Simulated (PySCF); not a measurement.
```xyz
11

C     3.8433    0.0762    1.4719
C     2.9232    0.1134    0.6853
Al    1.5103    0.1728   -0.6394
Br    2.2007    0.5428   -2.7637
C    -0.3833   -0.0502   -0.3710
C    -1.5841   -0.2000   -0.2579
C    -3.0092   -0.3793   -0.1083
H     4.6350    0.0429    2.1684
H    -3.2263   -0.8720    0.8397
H    -3.3933   -0.9925   -0.9234
H    -3.5108    0.5884   -0.1275
```

Geometry: GFN2-xTB.

Level of theory: wB97X-D/def2-SVPD, SCF density, gas phase in PySCF.

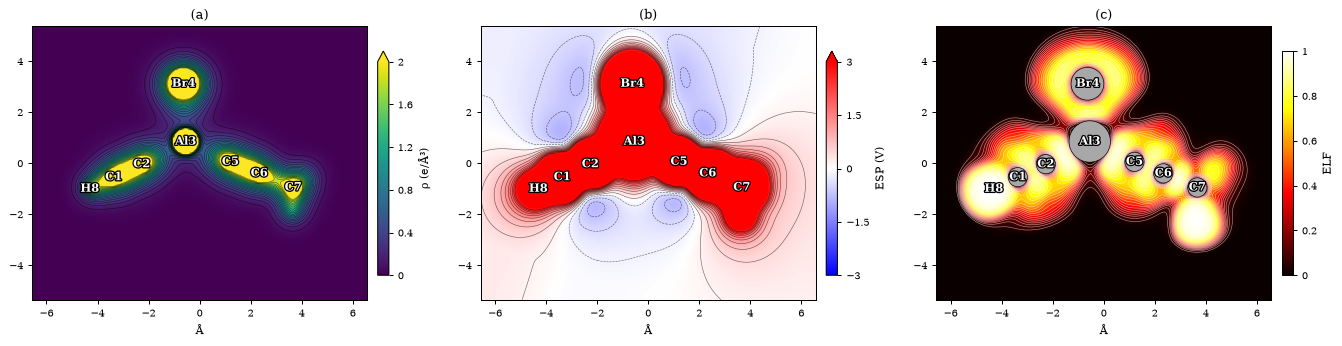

C5H4AlBr. (a) electron density; (b) electrostatic potential; (c) ELF on the plane of atoms C2, Al3 and C5. Grey discs cover the atomic cores in the ELF map.

Q: What does the map show?

A:
- The section cuts through C, Al, Br and H sites.
- C–C (1.21 Å): ρ at the midpoint is about 2.7 e/Å³; the ELF peaks at about 0.85 between the atoms (a short, multiple covalent bond).
- C–Al (1.93 Å): ρ at the midpoint is about 0.72 e/Å³; the ELF peaks at about 0.95 between the atoms, as expected for a shared but strongly polarised pair.
- Al–Br (2.26 Å): ρ is about 0.65 e/Å³ halfway; the ELF peaks at about 0.85 in the valence shell of Br, 1.1 Å from its nucleus, and is about 0.85 at the midpoint.
- C–H (1.05 Å): ρ is about 2.1 e/Å³ halfway; the ELF climbs to about 1 towards the hydrogen, as it does in any bond to H (a covalent bond by its length).
- The ELF also peaks beside Br4, away from the bonds: lone-pair regions.
- Outside the dense part of the molecule the potential is most negative (−0.9 V) near C2.

Run time: the TDDFT wB97X-D/def2-SVPD run behind this (11 atoms in its input) took 81 s of wall time on one thread of Arm Neoverse N1, with a peak memory of 0.9 GiB. The host was shared with other jobs, which can slow a run.
